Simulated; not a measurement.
# Infrared lines of AlH₃

AlH₃ in the cubic space group Pm3̄m, a = 3.412 Å. Zone-centre modes computed with PBEsol by linear response, at the computed lattice constants. Each line is drawn with a width of 12 cm⁻¹, chosen for the plot; the lines are those of transverse modes, and the longitudinal ones of polar modes lie higher.

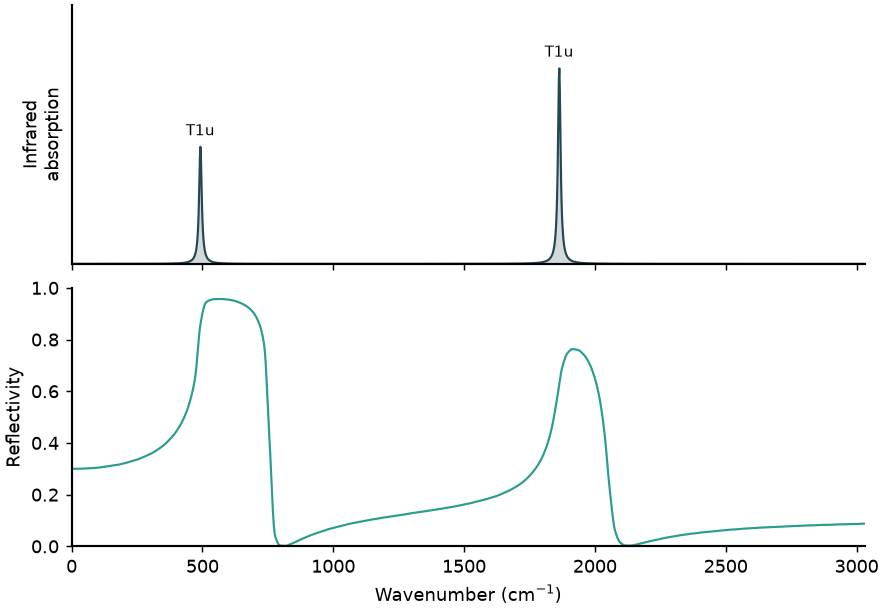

The primitive cell has four atoms, so there are 9 optical modes at the zone centre; they fall on three frequencies. In the infrared spectrum the T1u mode at 1863.7 cm⁻¹ is the strongest. No mode appears in both spectra, as must be in a crystal with inversion symmetry. The mode at 572 cm⁻¹ has next to no strength in either spectrum. The vibrations raise the dielectric constant from 4.06 (electrons alone) to 11.70. More than 80 % of the light is reflected from about 485 to 730 cm⁻¹: the reststrahlen band. The reflectivity treats each mode as an oscillator whose damping is assumed to be 2 % of its frequency. Away from the zone centre this structure has imaginary frequencies with PBEsol, so it isn't stable at this level.

The structure was drawn up for calculations; no measured crystal of this kind stands behind it.
